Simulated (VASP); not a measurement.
# Run report: MgS, potential calculation

MgS (Fm-3m, 2 atoms in the cell), computed with Kohn-Sham DFT of a periodic cell, r2SCAN, VASP PAW PBE potentials, recommended, no spin polarisation (VASP 6.6.1).

The structure was built on a prototype by a generator; it need not be a known phase.

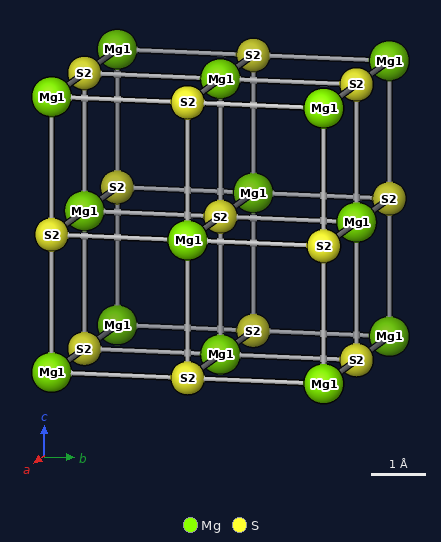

Figure 1. The structure (ball-and-stick view of the cell 4 times as large as that of the calculation, set on its symmetry axes, seen slightly off an axis; atoms are numbered from 1 in the order of the input).

INCAR:
```
  ALGO = Normal
  EDIFF = 1E-7
  ENCUT = 520
  ISIF = 2
  ISMEAR = 0
  LASPH = T
  LCHARG = T
  LMIXTAU = T
  LREAL = F
  LVHAR = T
  LWAVE = F
  METAGGA = R2SCAN
  NELM = 60
  PREC = Accurate
  SIGMA = 0.02
```

KPOINTS:
```
k-points
0
Gamma
  10 10 10
```

POSCAR:
```
MgS                                     
1.0
   -0.0000000000      2.5974275064      2.5974275064
    2.5974275064      0.0000000000      2.5974275064
    2.5974275064      2.5974275064     -0.0000000000
  Mg              S             
     1     1
Direct
     1.0000000000000000    0.0000000000000000    0.0000000000000000
     0.5000000000000000    0.5000000000000000    0.5000000000000000
```

Hardware: 1 thread of Intel Xeon @ 2.50GHz (Skylake/Cascade Lake), 96 GiB of memory available, shared host.

Run as:
```bash
cat potpaw_PBE.64/Mg/POTCAR potpaw_PBE.64/S/POTCAR > POTCAR
mpirun -np 1 vasp_std > vasp.out
```

OSZICAR:
```
N       E                     dE             d eps       ncg     rms          rms(c)
DAV:   1     0.151680950482E+02    0.15168E+02   -0.38258E+03   800   0.835E+02
DAV:   2    -0.161677785027E+02   -0.31336E+02   -0.29327E+02  1040   0.110E+02
DAV:   3    -0.170974903599E+02   -0.92971E+00   -0.92971E+00   912   0.258E+01
DAV:   4    -0.171014635606E+02   -0.39732E-02   -0.39732E-02  1224   0.195E+00
DAV:   5    -0.171014678949E+02   -0.43343E-05   -0.43343E-05   976   0.484E-02    0.465E+00
DAV:   6    -0.154806907092E+02    0.16208E+01   -0.11326E+00   800   0.803E+00    0.488E+00
DAV:   7    -0.153103828270E+02    0.17031E+00   -0.49054E-01   800   0.407E+00    0.195E+00
DAV:   8    -0.154500584416E+02   -0.13968E+00   -0.26866E-01   944   0.483E+00    0.164E+00
DAV:   9    -0.154459290131E+02    0.41294E-02   -0.61852E-02   808   0.272E+00    0.162E-01
DAV:  10    -0.154968447446E+02   -0.50916E-01   -0.14071E-02   784   0.122E+00    0.113E-01
DAV:  11    -0.154995993021E+02   -0.27546E-02   -0.15729E-04  1200   0.148E-01    0.123E-01
DAV:  12    -0.155115454704E+02   -0.11946E-01   -0.44758E-03   792   0.691E-01    0.264E-01
DAV:  13    -0.155107101982E+02    0.83527E-03   -0.18737E-03   792   0.584E-01    0.952E-02
DAV:  14    -0.155108149288E+02   -0.10473E-03   -0.27357E-04   976   0.128E-01    0.138E-01
DAV:  15    -0.155108125352E+02    0.23937E-05   -0.53722E-06   896   0.249E-02    0.140E-01
DAV:  16    -0.155108491931E+02   -0.36658E-04   -0.25398E-05   768   0.675E-02    0.604E-02
DAV:  17    -0.155108942042E+02   -0.45011E-04   -0.55913E-06   792   0.358E-02    0.299E-02
DAV:  18    -0.155109040624E+02   -0.98582E-05   -0.79521E-06   776   0.392E-02    0.371E-02
DAV:  19    -0.155109091302E+02   -0.50677E-05   -0.54277E-07   784   0.106E-02    0.334E-02
DAV:  20    -0.155109070816E+02    0.20486E-05   -0.20884E-06   776   0.168E-02    0.176E-02
DAV:  21    -0.155109096550E+02   -0.25734E-05   -0.13791E-07   816   0.507E-03    0.949E-03
DAV:  22    -0.155109089391E+02    0.71592E-06   -0.27257E-08   400   0.226E-03    0.677E-03
DAV:  23    -0.155109094921E+02   -0.55300E-06   -0.88013E-08   768   0.329E-03    0.130E-03
DAV:  24    -0.155109089636E+02    0.52846E-06   -0.95488E-09   400   0.114E-03    0.527E-04
DAV:  25    -0.155109092445E+02   -0.28093E-06   -0.20269E-09   400   0.523E-04    0.678E-04
DAV:  26    -0.155109090293E+02    0.21525E-06   -0.52500E-10   400   0.281E-04    0.554E-04
DAV:  27    -0.155109091849E+02   -0.15562E-06   -0.36862E-10   400   0.258E-04    0.331E-04
DAV:  28    -0.155109091295E+02    0.55367E-07   -0.20757E-11   400   0.506E-05
   1 F= -.15510909E+02 E0= -.15510909E+02  d E =-.534809E-31
```

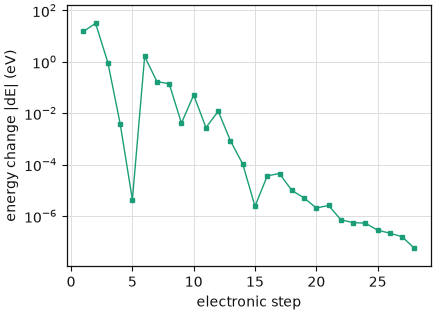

Figure 2. Convergence of the self-consistent field: energy change |dE| against the electronic step. It takes 28 electronic steps. The density is held fixed in the first few steps, and dE rises again when its update begins.

Parts of OUTCAR:
```
EDIFF = 1E-7
   ENCUT = 520
   ISIF = 2
   ISMEAR = 0
   LASPH = T
   LREAL = F
   METAGGA = R2SCAN
   NELM = 60
   PREC = Accurate

 ion  position               nearest neighbor table
   1  0.000  0.000  0.000-   2 2.60   2 2.60   2 2.60   2 2.60   2 2.60   2 2.60
   2  0.500  0.500  0.500-   1 2.60   1 2.60   1 2.60   1 2.60   1 2.60   1 2.60

  LATTYP: Found a face centered cubic cell.
 ALAT       =     5.1948550128

  Lattice vectors:

 A1 = (   0.0000000000,   2.5974275064,   2.5974275064)
 A2 = (   2.5974275064,   0.0000000000,   2.5974275064)
 A3 = (   2.5974275064,   2.5974275064,   0.0000000000)

Analysis of symmetry for initial positions (statically):
=====================================================================
 Subroutine PRICEL returns:
 Original cell was already a primitive cell.

 Routine SETGRP: Setting up the symmetry group for a
 face centered cubic supercell.

 Subroutine GETGRP returns: Found 48 space group operations
 (whereof 48 operations were pure point group operations)
 out of a pool of 48 trial point group operations.

The static configuration has the point symmetry O_h .

Analysis of symmetry for dynamics (positions and initial velocities):
=====================================================================
 Subroutine PRICEL returns:
 Original cell was already a primitive cell.

 Routine SETGRP: Setting up the symmetry group for a
 face centered cubic supercell.

 Subroutine GETGRP returns: Found 48 space group operations
 (whereof 48 operations were pure point group operations)
 out of a pool of 48 trial point group operations.

The dynamic configuration has the point symmetry O_h .

 Subroutine INISYM returns: Found 48 space group operations
 (whereof 48 operations are pure point group operations),
 and found     1 'primitive' translations

----------------------------------------------------------------------------------------

                                     Primitive cell

  volume of cell :      35.0478

  direct lattice vectors                    reciprocal lattice vectors
     0.000000000  2.597427506  2.597427506    -0.192498154  0.192498154  0.192498154
     2.597427506  0.000000000  2.597427506     0.192498154 -0.192498154  0.192498154
     2.597427506  2.597427506  0.000000000     0.192498154  0.192498154 -0.192498154

  length of vectors
     3.673317207  3.673317207  3.673317207     0.333416583  0.333416583  0.333416583

  position of ions in fractional coordinates (direct lattice)
     0.000000000  0.000000000  0.000000000
     0.500000000  0.500000000  0.500000000

  ion indices of the primitive-cell ions
   primitive index   ion index
                 1           1
                 2           2

----------------------------------------------------------------------------------------

 KPOINTS: k-points

Automatic generation of k-mesh.
 Grid dimensions read from file:
 generate k-points for:   10   10   10

 Generating k-lattice:

  Cartesian coordinates                     Fractional coordinates (reciprocal lattice)
    -0.019249815  0.019249815  0.019249815     0.100000000  0.000000000  0.000000000
     0.019249815 -0.019249815  0.019249815     0.000000000  0.100000000  0.000000000
     0.019249815  0.019249815 -0.019249815     0.000000000  0.000000000  0.100000000

  Length of vectors
     0.033341658  0.033341658  0.033341658

  Shift w.r.t. Gamma in fractional coordinates (k-lattice)
     0.000000000  0.000000000  0.000000000

 Subroutine IBZKPT returns following result:
 ===========================================

 Found     47 irreducible k-points:

 Following reciprocal coordinates:
            Coordinates               Weight
  0.000000  0.000000  0.000000      1.000000
  0.100000  0.000000  0.000000      8.000000
  0.200000  0.000000  0.000000      8.000000
  0.300000  0.000000  0.000000      8.000000
  0.400000  0.000000  0.000000      8.000000
  0.500000  0.000000  0.000000      4.000000
  0.100000  0.100000  0.000000      6.000000
  0.200000  0.100000  0.000000     24.000000
  0.300000  0.100000  0.000000     24.000000
  0.400000  0.100000  0.000000     24.000000
  0.500000  0.100000  0.000000     24.000000
 -0.400000  0.100000  0.000000     24.000000
 -0.300000  0.100000  0.000000     24.000000
 -0.200000  0.100000  0.000000     24.000000
 -0.100000  0.100000  0.000000     12.000000
  0.200000  0.200000  0.000000      6.000000
  0.300000  0.200000  0.000000     24.000000
  0.400000  0.200000  0.000000     24.000000
  0.500000  0.200000  0.000000     24.000000
 -0.400000  0.200000  0.000000     24.000000
 -0.300000  0.200000  0.000000     24.000000
 -0.200000  0.200000  0.000000     12.000000
  0.300000  0.300000  0.000000      6.000000
  0.400000  0.300000  0.000000     24.000000
 [... further k-points ...]
   k-points           NKPTS =     47   k-points in BZ     NKDIM =     47   number of bands    NBANDS=      8
   number of dos      NEDOS =    301   number of ions     NIONS =      2
   total plane-waves  NPLWV =  21952
   dimension x,y,z NGX =    28 NGY =   28 NGZ =   28
   dimension x,y,z NGXF=    56 NGYF=   56 NGZF=   56
   ions per type =               1   1
   NGX,Y,Z   is equivalent  to a cutoff of  12.67, 12.67, 12.67 a.u.
   NGXF,Y,Z  is equivalent  to a cutoff of  25.34, 25.34, 25.34 a.u.
 SYSTEM =  unknown system
   PREC   = accura    normal or accurate (medium, high low for compatibility)
   ISTART =      0    job   : 0-new  1-cont  2-samecut
   ICHARG =      2    charge: 1-file 2-atom 10-const
   ISPIN  =      1    spin polarized calculation?
   LNONCOLLINEAR =      F non collinear calculations
   LSORBIT =      F    spin-orbit coupling
   LASPH  =      T    aspherical Exc in radial PAW
   ENCUT  =  520.0 eV  38.22 Ry    6.18 a.u.   6.83  6.83  6.83*2*pi/ulx,y,z
   NELM   =     60;   NELMIN=  2; NELMDL= -5     # of ELM steps
   EDIFF  = 0.1E-06   stopping-criterion for ELM
   LREAL  =      F    real-space projection
   EDIFFG = 0.1E-05   stopping-criterion for IOM
   NSW    =      0    number of steps for IOM
   IBRION =     -1    ionic relax: 0-MD 1-quasi-New 2-CG
   NFREE  =      0    steps in history (QN), initial steepest desc. (CG)
   ISIF   =      2    stress and relaxation
   ISYM   =      2    0-nonsym 1-usesym 2-fastsym
   POTIM  = 0.5000    time-step for ionic-motion
   TEBEG  =    0.0;   TEEND  =   0.0 temperature during run
   PSTRESS=    0.0 pullay stress
   NELECT =       8.0000    total number of electrons
   NUPDOWN=      -1.0000    fix difference up-down
   EMIN   =  10.00;   EMAX   =-10.00  energy-range for DOS
   EFERMI =   0.00;   METHOD = LEGACY
   ISMEAR =     0;   SIGMA  =   0.02  broadening in eV -4-tet -1-fermi 0-gaus
   EFERMI_NEDOS =   21; number of points for ismear=-14 and -15
   IALGO  =     38    algorithm
   IMIX   =      4    mixing-type and parameters
     AMIX     =   0.40;   BMIX     =  1.00
     AMIX_MAG =   1.60;   BMIX_MAG =  1.00
  volume/ion in A,a.u.               =      17.52       118.26
  Fermi-wavevector in a.u.,A,eV,Ry     =   1.000502  1.890675 13.619496  1.001005
  Thomas-Fermi vector in A             =   2.132863
   LORBIT       =      0    0 simple, 1 ext, 2 COOP (PROOUT), +10 PAW based schemes
   METAGGA = R2SCAN    functional components
   LHFCALC =     F    Hartree Fock is set to
   AEXX    =    0.0000 exact exchange contribution
   IVDW    =     0    specifies the selected vdW correction
   LEPSILON=     F    determine dielectric tensor
   LRPA    =     F    only Hartree local field effects (RPA)
 non-spin polarized calculation
 Gauss-broadening in eV      SIGMA  =   0.02
  energy-cutoff  :      520.00
  volume of cell :       35.05
 maximum number of plane-waves:       960
   NGX = 13   NGY = 13   NGZ = 13

 number of electron       8.0000000 magnetization

 Free energy of the ion-electron system (eV)
  ---------------------------------------------------
  ext. energy  EPLUGINS =         0.00000000
  ---------------------------------------------------
  free energy    TOTEN  =       -15.51090913 eV

  energy without entropy =      -15.51090913  energy(sigma->0) =      -15.51090913

 E-fermi :   3.6933     XC(G=0): -10.1116     alpha+bet :-10.7183

 val. band max:        3.5361778228   @ k =   0.0000   0.0000   0.0000
 cond. band min:       6.9806084665   @ k =   0.5000   0.5000   0.0000
 fundamental gap:      3.4444306437
 Fermi energy:         3.6932919904

 k-point     1 :       0.0000    0.0000    0.0000
  band No.  band energies     occupation
      1      -9.6752      2.00000
      2       3.5362      2.00000
      3       3.5362      2.00000
      4       3.5362      2.00000
      5       8.1924      0.00000
      6      12.0638      0.00000
      7      12.0638      0.00000
      8      12.0638      0.00000

 k-point     2 :       0.1000    0.0000    0.0000
  band No.  band energies     occupation
      1      -9.5743      2.00000
      2       2.8400      2.00000
      3       3.4659      2.00000
      4       3.4659      2.00000
      5       8.7399      0.00000
      6      11.8383      0.00000
      7      12.2594      0.00000
      8      12.2594      0.00000

 k-point     3 :       0.2000    0.0000    0.0000
  band No.  band energies     occupation
      1      -9.2900      2.00000
      2       1.4466      2.00000
      3       3.2944      2.00000
      4       3.2944      2.00000
      5       9.2988      0.00000
      6      12.1059      0.00000
      7      12.2499      0.00000
      8      12.2499      0.00000

 k-point     4 :       0.3000    0.0000    0.0000
  band No.  band energies     occupation
      1      -8.8865      2.00000
      2       0.0561      2.00000
      3       3.1030      2.00000
      4       3.1030      2.00000
      5       9.1264      0.00000
      6      11.6663      0.00000
      7      11.6663      0.00000
      8      13.4220      0.00000

 k-point     5 :       0.4000    0.0000    0.0000
  band No.  band energies     occupation
      1      -8.4989      2.00000
      2      -0.9760      2.00000
      3       2.9617      2.00000
      4       2.9617      2.00000
      5       8.8611      0.00000
      6      11.2069      0.00000
      7      11.2069      0.00000
      8      14.6059      0.00000

 [... the levels of 18 k-points are left out ...]

 k-point    24 :       0.4000    0.3000    0.0000
  band No.  band energies     occupation
      1      -8.3493      2.00000
      2      -0.1162      2.00000
      3       1.8597      2.00000
      4       2.1276      2.00000
      5       8.1515      0.00000
      6       9.3147      0.00000
      7      13.9733      0.00000
      8      14.8086      0.00000

 [... further k-points ...]

------------------------ aborting loop because EDIFF is reached ----------------------------------------

  FORCE on cell =-STRESS in cart. coord.  units (eV):
  Direction    XX          YY          ZZ          XY          YZ          ZX
  --------------------------------------------------------------------------------------
  -------------------------------------------------------------------------------------
  Total       -0.0199838     -0.0199838     -0.0199838     -0.0000000      0.0000000      0.0000000
  in kB       -0.9135404     -0.9135404     -0.9135404     -0.0000000      0.0000000      0.0000000
  external PRESSURE =      -0.9135404 kB  Pullay stress =       0.0000000 kB

 VOLUME and BASIS-vectors are now :
 -----------------------------------------------------------------------------
  energy-cutoff  :      520.00
  volume of cell :       35.05
      direct lattice vectors                 reciprocal lattice vectors
     0.000000000  2.597427506  2.597427506    -0.192498154  0.192498154  0.192498154
     2.597427506  0.000000000  2.597427506     0.192498154 -0.192498154  0.192498154
     2.597427506  2.597427506  0.000000000     0.192498154  0.192498154 -0.192498154

 POSITION                                       TOTAL-FORCE (eV/Angst)
 -----------------------------------------------------------------------------------
      0.00000      0.00000      0.00000         0.000000      0.000000      0.000000
      2.59743      2.59743      2.59743        -0.000000     -0.000000     -0.000000
 -----------------------------------------------------------------------------------
    total drift:                                0.000000      0.000000      0.000000

  FREE ENERGIE OF THE ION-ELECTRON SYSTEM (eV)
  ---------------------------------------------------
  free  energy   TOTEN  =       -15.5109091295 eV

  energy  without entropy=      -15.5109091295  energy(sigma->0) =      -15.51090913
```

CONTCAR:
```
MgS
   1.00000000000000
     0.0000000000000000    2.5974275063999999    2.5974275063999999
     2.5974275063999999    0.0000000000000000    2.5974275063999999
     2.5974275063999999    2.5974275063999999    0.0000000000000000
  Mg              S
     1     1
Direct
     0.0000000000000000    0.0000000000000000    0.0000000000000000
     0.5000000000000000    0.5000000000000000    0.5000000000000000

  0.00000000E+00  0.00000000E+00  0.00000000E+00
  0.00000000E+00  0.00000000E+00  0.00000000E+00
```

Results in brief:

| quantity | value |
| --- | --- |
| outcome | converged |
| space group (tolerance 0.01 Å) | Fm-3m (225) |
| electrons treated | 8 |
| free energy | −15.5109 eV |
| Fermi energy of the self-consistent step | 3.693 eV |
| gap on the k-point mesh | 3.44 eV |
| pressure | −0.09 GPa |
| largest force (length of the vector) | under 0.001 eV/Å |
| wall time | 94 s |
| peak memory | 0.17 GiB |
